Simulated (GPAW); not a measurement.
# Work function of HfGe2As4 monolayer at several levels

Aim: the work function of both faces of HfGe2As4 monolayer, and its spread over functionals and bases.

Main program and level: GPAW 26.7.0; GPAW, PAW setups; layer in a repeated cell with vacuum, relaxation of atoms and in-plane cell, in the first sound run; inputs show where later runs differ.

## (1) Set-up

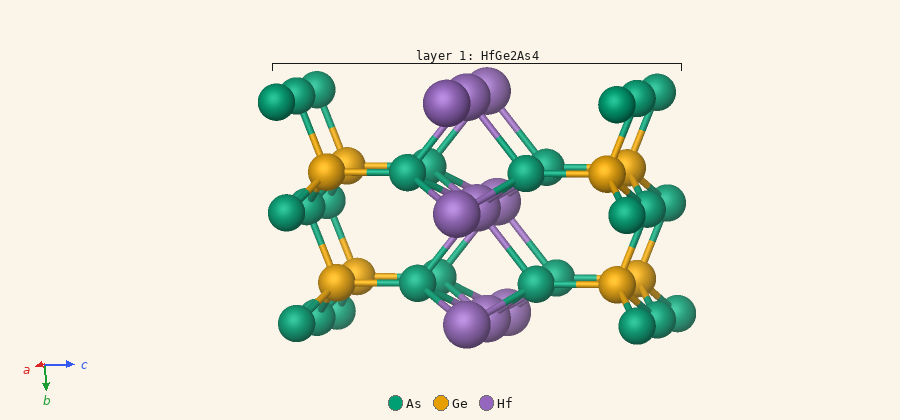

The starting structure, seen from the side, with the c axis across the page (arsenic teal, germanium orange, hafnium purple). 2×2×1 cells are drawn. Bonds to atoms that aren't drawn are left out. Some periodic images of atoms are drawn too.

The cell holds 7 atoms: 4 As, 2 Ge and 1 Hf. Cell: a = 3.730 Å, b = 3.730 Å, c = 25.770 Å, α = 90.0°, β = 90.0°, γ = 120.0°. Vacuum lies along c.

## (2) Relaxing the atoms

Forces are removed first; all later runs use this geometry.

run.py reads:

```python
import json
import numpy as np
from ase import Atoms
from ase.filters import FrechetCellFilter
from ase.optimize import BFGS
from gpaw import GPAW, PW

slab = Atoms(
    ['As', 'Ge', 'As', 'Hf', 'As', 'Ge', 'As'],
    positions=[
        [0.00000, 0.00000, 8.00000],
        [-0.00000, 2.15352, 8.86300],
        [-0.00000, 2.15352, 11.18300],
        [0.00000, 0.00000, 12.88517],
        [-0.00000, 2.15352, 14.58734],
        [-0.00000, 2.15352, 16.90734],
        [0.00000, 0.00000, 17.77034]],
    cell=[[3.73, 0.0, 0.0], [-1.865, 3.23027, 0.0], [0.0, 0.0, 25.7703]],
    pbc=[True, True, True])

slab.calc = GPAW(mode=PW(600), xc='PBE', kpts={'size': (9, 9, 1), 'gamma': True},
                 occupations={'name': 'fermi-dirac', 'width': 0.05}, nbands='200%',
                 convergence={'density': 1e-05}, maxiter=200,
                 symmetry={'tolerance': 1e-3}, txt='slab.txt')
result = {}
# The in-plane cell is free; stress needs a cell that repeats along all three vectors
path = []
opt = BFGS(FrechetCellFilter(slab, mask=[1, 1, 0, 0, 0, 1]), maxstep=0.2)
opt.attach(lambda: path.append((slab.get_potential_energy(), slab.positions.tolist(), slab.get_forces().tolist())))
result['relaxed'] = bool(opt.run(fmax=0.02, steps=45))
result['path'] = path
result['cell'] = slab.cell.tolist()
print('in-plane lattice', slab.cell.cellpar().round(4)[[0, 1, 5]])
energy = slab.get_potential_energy()
fermi = slab.calc.get_fermi_level()
v = slab.calc.get_electrostatic_potential().mean((0, 1)) - fermi
n = slab.calc.get_pseudo_density().mean((0, 1))
L = slab.cell[2, 2]
z = np.arange(len(v)) * L / len(v)
low, high = slab.positions[:, 2].min(), slab.positions[:, 2].max()
below, above = np.interp([low - 5.8, high + 5.8], z, v)
slopes = [np.interp(x, z, np.gradient(v, z)) for x in (low - 5.8, high + 5.8)]
eps = np.array([[slab.calc.get_eigenvalues(k, s) for k in range(len(slab.calc.get_ibz_k_points()))]
                for s in range(slab.calc.get_number_of_spins())]) - fermi
top, bottom = eps[eps < 0].max(), eps[eps > 0].min()
dipole = slab.get_dipole_moment()[2]
print(f'energy {energy:.4f} eV, Fermi level {fermi:.4f} eV, dipole {dipole:.5f} e A')
print(f'potential 5.8 A off the faces, from the Fermi level: lower {below:.4f} eV, upper {above:.4f} eV')
print(f'slope of the potential there: lower {slopes[0]:.5f}, upper {slopes[1]:.5f} eV/A')
print(f'nearest levels on the mesh: {top:.4f} and {bottom:.4f} eV')
print('magnetic moment', round(slab.get_magnetic_moment(), 3))
result.update(energy=energy, fermi=fermi, dipole=dipole, below=below, above=above, slopes=slopes, edges=[top, bottom],
              z=z.tolist(), v=v.tolist(), n=n.tolist(), positions=slab.positions.tolist(),
              forces=slab.get_forces(apply_constraint=False).tolist(), moments=slab.get_magnetic_moments().tolist())
json.dump(result, open('result.json', 'w'))
```

Run with:

```
$ OMP_NUM_THREADS=1 OPENBLAS_NUM_THREADS=1 python run.py
```

Log:

```text
Step          Energy          fmax
BFGS:    0      -35.244562        3.002144
BFGS:    1      -35.727264        2.395598
BFGS:    2      -36.525640        0.702733
BFGS:    3      -36.546884        0.538153
BFGS:    4      -36.589229        0.497154
BFGS:    5      -36.618090        0.393308
BFGS:    6      -36.643932        0.325597
BFGS:    7      -36.654128        0.236923
BFGS:    8      -36.658428        0.102848
BFGS:    9      -36.659416        0.052137
BFGS:   10      -36.659580        0.038456
BFGS:   11      -36.659685        0.031355
BFGS:   12      -36.659900        0.041212
BFGS:   13      -36.660260        0.043916
BFGS:   14      -36.660641        0.030836
BFGS:   15      -36.660837        0.013982
in-plane lattice [  3.8736   3.8736 120.    ]
energy -36.6572 eV, Fermi level 0.2799 eV, dipole 0.00231 e A
potential 5.8 A off the faces, from the Fermi level: lower 4.9999 eV, upper 4.9979 eV
slope of the potential there: lower 0.00036, upper 0.00065 eV/A
nearest levels on the mesh: -0.1672 and 0.0362 eV
magnetic moment 0.0
```

It took 19 min on 1 thread of AMD EPYC 7B13 (Zen 3), shared host; peak memory 0.84 GiB.

Numbers from this step:

* dipole along the normal: 0.002312 e·Å
* levels nearest the Fermi level on the mesh: -0.1672, 0.03615 eV from the Fermi level

The electrostatic potential energy of an electron (without an applied field's), less the Fermi level, planar mean oscillates, so the rows of the table below give means over windows of 1.84 Å about each position, cut where the curve ends. Its maxima inside the range that stand out by 2 % of the span (Å: eV): 8.3: -8.65, 10.2: 2.61, 12.0: -5.02, 13.8: -5.03, 15.6: 2.61, 17.4: -8.66. Its minima: 7.8: -12.4, 8.9: -12.0, 11.4: -10.8, 12.9: -15.2, 14.4: -10.8, 16.9: -12.0, 18.0: -12.5.

Table of electrostatic potential energy of an electron (without an applied field's), less the Fermi level, planar mean by z; means over each step:

| z (Å) | electrostatic potential energy of an electron (without an applied field's), less the Fermi level, planar mean (eV) |
| --- | --- |
| 0.92 | 5.00 |
| 2.76 | 5.00 |
| 4.60 | 4.99 |
| 6.44 | 2.83 |
| 8.28 | -10.2 |
| 10.12 | -0.512 |
| 11.96 | -9.00 |
| 13.80 | -9.05 |
| 15.64 | -0.511 |
| 17.48 | -10.2 |
| 19.32 | 2.76 |
| 21.16 | 4.98 |
| 23.00 | 5.00 |
| 24.84 | 5.00 |

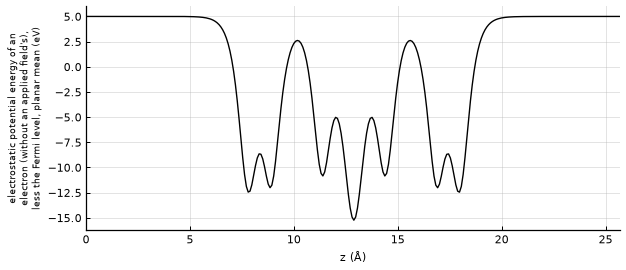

Electrostatic potential energy of an electron (without an applied field's), less the Fermi level, planar mean, plotted against z.

The pseudo valence density, planar mean oscillates, so the rows of the table below give means over windows of 2.5 Å about each position, cut where the curve ends. Its maxima inside the range that stand out by 2 % of the span (Å: e/Å³): 7.4: 0.231, 8.4: 0.386, 9.3: 0.199, 10.9: 0.222, 13.0: 0.791, 14.9: 0.222, 16.5: 0.199, 17.4: 0.386, 18.4: 0.231. Its minima: 7.7: 0.161, 8.9: 0.0606, 10.0: 0.105, 11.4: 0.164, 14.4: 0.164, 15.8: 0.105, 16.8: 0.0606, 18.1: 0.160.

Table of pseudo valence density, planar mean by z; means over each step:

| z (Å) | pseudo valence density, planar mean (e/Å³) |
| --- | --- |
| 2.5 | 3.4e-6 |
| 5.0 | 0.00347 |
| 7.5 | 0.196 |
| 10.0 | 0.151 |
| 12.5 | 0.450 |
| 15.0 | 0.186 |
| 17.5 | 0.218 |
| 20.0 | 0.0261 |
| 22.5 | 2.9e-5 |

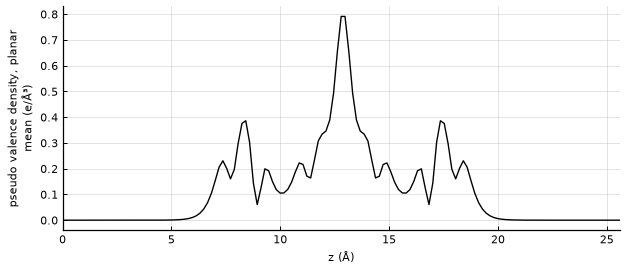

Pseudo valence density, planar mean against z.

The relaxation lowered the energy of the cell by 1.42 eV (energies extrapolated to zero smearing; the optimiser's log prints free energies). The largest force left on a free atom is 0.014 eV/Å.

## (3) Plane waves, PBE

The work function is the vacuum plateau of the electrostatic potential less the Fermi level; a dipole layer lets the two faces have plateaus of their own.

This step: GPAW, PAW setups; slab in vacuum (GPAW 26.7.0).

The cell differs from the one that the last finished run ended in (c 25.770 → 26.202 Å).

Edit run.py of step 2 so:

```diff
@@ -3,4 +3,2 @@
 from ase import Atoms
-from ase.filters import FrechetCellFilter
-from ase.optimize import BFGS
 from gpaw import GPAW, PW
@@ -10,25 +8,18 @@
     positions=[
-        [0.00000, 0.00000, 8.00000],
-        [-0.00000, 2.15352, 8.86300],
-        [-0.00000, 2.15352, 11.18300],
-        [0.00000, 0.00000, 12.88517],
-        [-0.00000, 2.15352, 14.58734],
-        [-0.00000, 2.15352, 16.90734],
-        [0.00000, 0.00000, 17.77034]],
-    cell=[[3.73, 0.0, 0.0], [-1.865, 3.23027, 0.0], [0.0, 0.0, 25.7703]],
-    pbc=[True, True, True])
+        [-0.00000, 0.00000, 8.00000],
+        [0.00000, 2.23644, 9.12063],
+        [0.00000, 2.23644, 11.57682],
+        [0.00000, 0.00000, 13.10079],
+        [0.00000, 2.23644, 14.62477],
+        [0.00000, 2.23644, 17.08095],
+        [-0.00000, -0.00000, 18.20159]],
+    cell=[[3.87361, -0.0, 0.0], [-1.93681, 3.35464, 0.0], [0.0, 0.0, 26.2016]],
+    pbc=[True, True, False])
 
-slab.calc = GPAW(mode=PW(600), xc='PBE', kpts={'size': (9, 9, 1), 'gamma': True},
+slab.calc = GPAW(mode=PW(400), xc='PBE', kpts={'size': (9, 9, 1), 'gamma': True},
                  occupations={'name': 'fermi-dirac', 'width': 0.05}, nbands='200%',
                  convergence={'density': 1e-05}, maxiter=200,
+                 poissonsolver={'dipolelayer': 'xy'},
                  symmetry={'tolerance': 1e-3}, txt='slab.txt')
 result = {}
-# The in-plane cell is free; stress needs a cell that repeats along all three vectors
-path = []
-opt = BFGS(FrechetCellFilter(slab, mask=[1, 1, 0, 0, 0, 1]), maxstep=0.2)
-opt.attach(lambda: path.append((slab.get_potential_energy(), slab.positions.tolist(), slab.get_forces().tolist())))
-result['relaxed'] = bool(opt.run(fmax=0.02, steps=45))
-result['path'] = path
-result['cell'] = slab.cell.tolist()
-print('in-plane lattice', slab.cell.cellpar().round(4)[[0, 1, 5]])
 energy = slab.get_potential_energy()
```

Log:

```text
energy -36.6456 eV, Fermi level 0.1934 eV, dipole 0.00106 e A
potential 5.8 A off the faces, from the Fermi level: lower 4.9961 eV, upper 5.0007 eV
slope of the potential there: lower -0.00016, upper 0.00016 eV/A
nearest levels on the mesh: -0.1672 and 0.0360 eV
magnetic moment 0.0
```

Elapsed: 51 s, on 1 thread; peak memory 0.27 GiB.

This step gave:

| Quantity | Value |
| --- | --- |
| dipole along the normal | 0.001061 e·Å |
| levels nearest the Fermi level on the mesh | -0.1672, 0.03602 eV from the Fermi level |
| upper work function | 5.001 eV |
| lower work function | 4.996 eV |

The electrostatic potential energy of an electron (without an applied field's), less the Fermi level, planar mean oscillates, so the rows of the table below give means over windows of 1.78 Å about each position, cut where the curve ends. Its maxima inside the range that stand out by 2 % of the span (Å: eV): 8.6: -8.62, 10.4: 2.61, 12.3: -5.02, 13.9: -5.02, 15.8: 2.61, 17.6: -8.62. Its minima: 8.1: -12.5, 9.1: -12.0, 11.6: -10.8, 13.1: -15.2, 14.6: -10.8, 17.1: -12.0, 18.1: -12.5.

Electrostatic potential energy of an electron (without an applied field's), less the Fermi level, planar mean against z; means over each step:

| z (Å) | electrostatic potential energy of an electron (without an applied field's), less the Fermi level, planar mean (eV) |
| --- | --- |
| 0.89 | 5.00 |
| 2.67 | 5.00 |
| 4.45 | 4.99 |
| 6.23 | 4.32 |
| 8.01 | -7.72 |
| 9.79 | -3.15 |
| 11.57 | -5.79 |
| 13.35 | -9.75 |
| 15.13 | -3.54 |
| 16.91 | -6.42 |
| 18.69 | -4.21 |
| 20.47 | 4.83 |
| 22.25 | 5.00 |
| 24.03 | 5.00 |
| 25.81 | 5.00 |

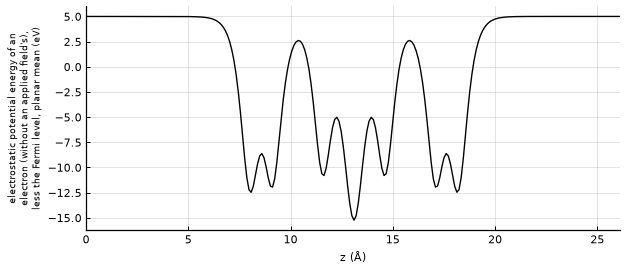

Electrostatic potential energy of an electron (without an applied field's), less the Fermi level, planar mean against z.

The pseudo valence density, planar mean oscillates, so the rows of the table below give means over windows of 2.5 Å about each position, cut where the curve ends. Its maxima inside the range that stand out by 2 % of the span (Å: e/Å³): 7.5: 0.230, 8.6: 0.391, 9.6: 0.199, 11.1: 0.225, 13.0: 0.783, 15.1: 0.225, 16.6: 0.199, 17.6: 0.391, 18.7: 0.230. Its minima: 8.0: 0.160, 9.2: 0.0730, 10.3: 0.104, 11.5: 0.157, 14.7: 0.157, 15.9: 0.104, 17.0: 0.0730, 18.2: 0.160.

Table of pseudo valence density, planar mean by z; means over each step:

| z (Å) | pseudo valence density, planar mean (e/Å³) |
| --- | --- |
| 2.5 | 1.9e-6 |
| 5.0 | 0.00192 |
| 7.5 | 0.176 |
| 10.0 | 0.157 |
| 12.5 | 0.435 |
| 15.0 | 0.204 |
| 17.5 | 0.214 |
| 20.0 | 0.0427 |
| 22.5 | 5.3e-5 |

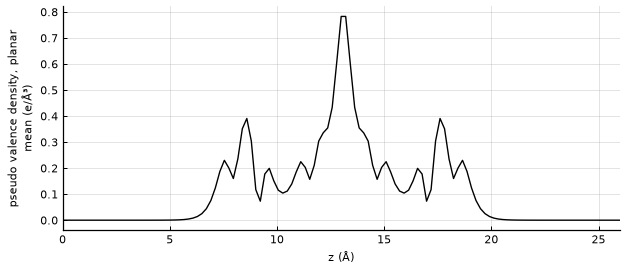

Pseudo valence density, planar mean against z.

The potential is flat to 1.6e-4 eV/Å where it is read, so the vacuum is wide enough.

## (4) OptPBE vdW: xc = "optPBE-vdW"

The same geometry under optPBE-vdW, to see how far the functional moves the levels against the vacuum (the van der Waals functionals take revPBE setups).

Edit run.py of step 3 so:

```diff
@@ -18,3 +18,3 @@
 
-slab.calc = GPAW(mode=PW(400), xc='PBE', kpts={'size': (9, 9, 1), 'gamma': True},
+slab.calc = GPAW(mode=PW(400), xc='optPBE-vdW', kpts={'size': (9, 9, 1), 'gamma': True},
                  occupations={'name': 'fermi-dirac', 'width': 0.05}, nbands='200%',
```

Log:

```text
energy -122.8236 eV, Fermi level 0.0945 eV, dipole 0.00106 e A
potential 5.8 A off the faces, from the Fermi level: lower 5.1879 eV, upper 5.1925 eV
slope of the potential there: lower -0.00017, upper 0.00017 eV/A
nearest levels on the mesh: -0.0046 and 0.0771 eV
magnetic moment 0.0
```

The job ended after 65 s (1 thread; peak memory 0.47 GiB).

Numbers from this step:

| Item | Value |
| --- | --- |
| dipole along the normal | 0.001057 e·Å |
| levels nearest the Fermi level on the mesh | -0.004564, 0.07706 eV from the Fermi level |
| upper work function | 5.193 eV |
| lower work function | 5.188 eV |

The electrostatic potential energy of an electron (without an applied field's), less the Fermi level, planar mean oscillates, so the rows of the table below give means over windows of 1.78 Å about each position, cut where the curve ends. Its maxima inside the range that stand out by 2 % of the span (Å: eV): 8.6: -8.60, 10.4: 2.59, 12.3: -5.03, 13.9: -5.03, 15.8: 2.59, 17.6: -8.60. Its minima: 8.1: -12.5, 9.1: -11.9, 11.6: -10.8, 13.1: -15.3, 14.6: -10.8, 17.1: -11.9, 18.1: -12.5.

Table of electrostatic potential energy of an electron (without an applied field's), less the Fermi level, planar mean by z; means over each step:

| z (Å) | electrostatic potential energy of an electron (without an applied field's), less the Fermi level, planar mean (eV) |
| --- | --- |
| 0.89 | 5.19 |
| 2.67 | 5.19 |
| 4.45 | 5.18 |
| 6.23 | 4.47 |
| 8.01 | -7.70 |
| 9.79 | -3.15 |
| 11.57 | -5.79 |
| 13.35 | -9.78 |
| 15.13 | -3.54 |
| 16.91 | -6.42 |
| 18.69 | -4.16 |
| 20.47 | 5.00 |
| 22.25 | 5.19 |
| 24.03 | 5.19 |
| 25.81 | 5.19 |

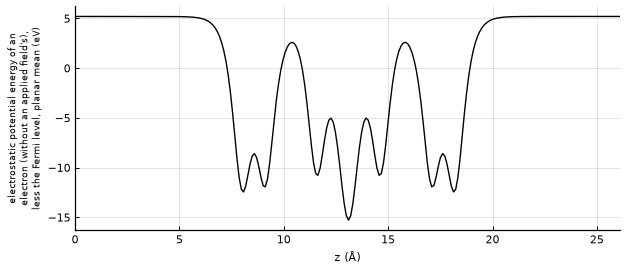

Electrostatic potential energy of an electron (without an applied field's), less the Fermi level, planar mean, plotted against z.

The pseudo valence density, planar mean oscillates, so the rows of the table below give means over windows of 2 Å about each position, cut where the curve ends. Its maxima inside the range that stand out by 2 % of the span (Å: e/Å³): 7.5: 0.229, 8.6: 0.391, 9.6: 0.199, 11.1: 0.225, 13.0: 0.781, 15.1: 0.225, 16.6: 0.199, 17.6: 0.391, 18.7: 0.229. Its minima: 8.0: 0.159, 9.2: 0.0735, 10.3: 0.103, 11.5: 0.158, 14.7: 0.158, 15.9: 0.103, 17.0: 0.0735, 18.2: 0.159.

The pseudo valence density, planar mean by z; means over each step:

| z (Å) | pseudo valence density, planar mean (e/Å³) |
| --- | --- |
| 2 | 0 |
| 4 | 9.6e-5 |
| 6 | 0.0189 |
| 8 | 0.233 |
| 10 | 0.140 |
| 12 | 0.339 |
| 14 | 0.396 |
| 16 | 0.150 |
| 18 | 0.231 |
| 20 | 0.0310 |
| 22 | 1.6e-4 |
| 24 | 0 |

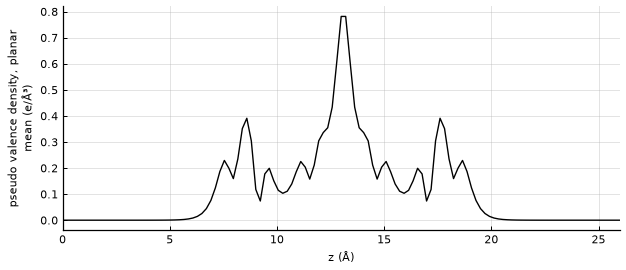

Pseudo valence density, planar mean, plotted against z.

Force by atom:

| atom | x (eV/Å) | y (eV/Å) | z (eV/Å) | size |
| --- | --- | --- | --- | --- |
| As1 | 0.000 | 0.000 | -0.177 | 0.177 |
| Ge2 | 0.000 | 0.000 | 0.049 | 0.049 |
| As3 | 0.000 | 0.000 | -0.066 | 0.066 |
| Hf4 | 0.000 | 0.000 | 0.000 | 0.000 |
| As5 | 0.000 | 0.000 | 0.066 | 0.066 |
| Ge6 | 0.000 | 0.000 | -0.049 | 0.049 |
| As7 | 0.000 | 0.000 | 0.177 | 0.177 |

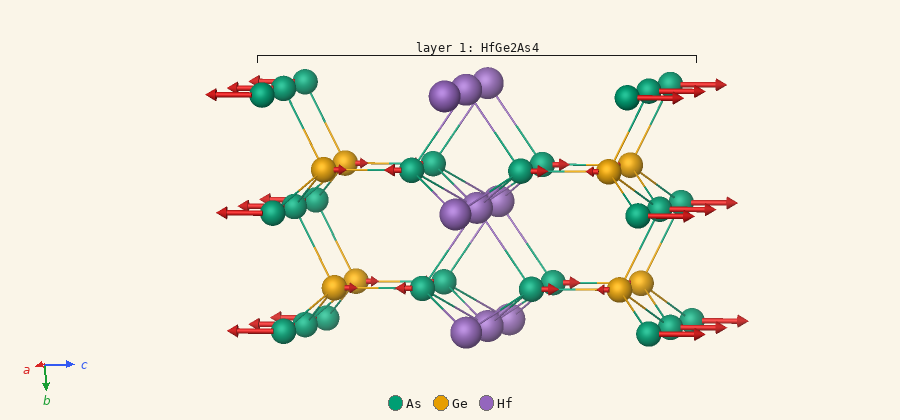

Force as arrows, the longest 0.177 eV/Å. Bonds to atoms that aren't drawn are left out. 2×2×1 cells are drawn. Some periodic images of atoms are drawn too.

The upper face's work function is 5.193 eV, against 5.001 eV in the first plane-wave PBE run at this geometry.

## (5) Self-consistent run: xc = "RPBE"

The same geometry under RPBE, to see how far the functional moves the levels against the vacuum.

Edit run.py of step 4 so:

```diff
@@ -18,3 +18,3 @@
 
-slab.calc = GPAW(mode=PW(400), xc='optPBE-vdW', kpts={'size': (9, 9, 1), 'gamma': True},
+slab.calc = GPAW(mode=PW(400), xc='RPBE', kpts={'size': (9, 9, 1), 'gamma': True},
                  occupations={'name': 'fermi-dirac', 'width': 0.05}, nbands='200%',
```

Log:

```text
energy -34.3277 eV, Fermi level 0.3141 eV, dipole 0.00106 e A
potential 5.8 A off the faces, from the Fermi level: lower 4.8877 eV, upper 4.8924 eV
slope of the potential there: lower -0.00016, upper 0.00016 eV/A
nearest levels on the mesh: -0.1966 and 0.0065 eV
magnetic moment 0.0
```

It took 50 s on 1 thread; peak memory 0.27 GiB.

This step gave:

```yaml
dipole_along_the_normal: 0.001056 e·Å
levels_nearest_the_fermi_level_on_the_mesh: -0.1966, 0.006491 eV from the Fermi level
upper_work_function: 4.892 eV
lower_work_function: 4.888 eV
```

The electrostatic potential energy of an electron (without an applied field's), less the Fermi level, planar mean oscillates, so the rows of the table below give means over windows of 1.78 Å about each position, cut where the curve ends. Its maxima inside the range that stand out by 2 % of the span (Å: eV): 8.6: -8.76, 10.4: 2.46, 12.3: -5.15, 13.9: -5.15, 15.8: 2.47, 17.6: -8.75. Its minima: 8.1: -12.6, 9.1: -12.1, 11.6: -10.9, 13.1: -15.4, 14.6: -10.9, 17.1: -12.1, 18.1: -12.6.

Electrostatic potential energy of an electron (without an applied field's), less the Fermi level, planar mean against z; means over each step:

| z (Å) | electrostatic potential energy of an electron (without an applied field's), less the Fermi level, planar mean (eV) |
| --- | --- |
| 0.89 | 4.89 |
| 2.67 | 4.89 |
| 4.45 | 4.88 |
| 6.23 | 4.21 |
| 8.01 | -7.85 |
| 9.79 | -3.29 |
| 11.57 | -5.92 |
| 13.35 | -9.88 |
| 15.13 | -3.67 |
| 16.91 | -6.57 |
| 18.69 | -4.33 |
| 20.47 | 4.72 |
| 22.25 | 4.89 |
| 24.03 | 4.89 |
| 25.81 | 4.89 |

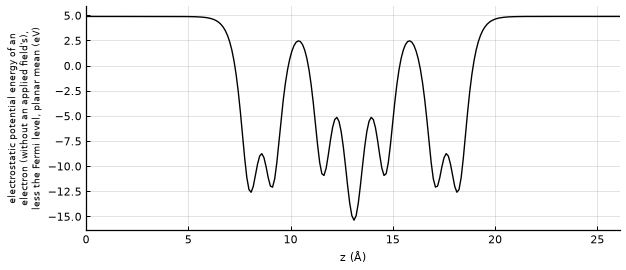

Electrostatic potential energy of an electron (without an applied field's), less the Fermi level, planar mean against z.

The upper face's work function is 4.892 eV, against 5.001 eV in the first plane-wave PBE run at this geometry.

(Continued in part 2 of 2.)

[Logs are printed without paths, hosts, clocks, repeated set-up lines and the standing remarks that a program may print on its own settings, such as how far it seeks lower states.]

[Hosts, paths, dates, database ids (printed as entryN), source tags and the programs' standing remarks are cut or masked in the printed files.]
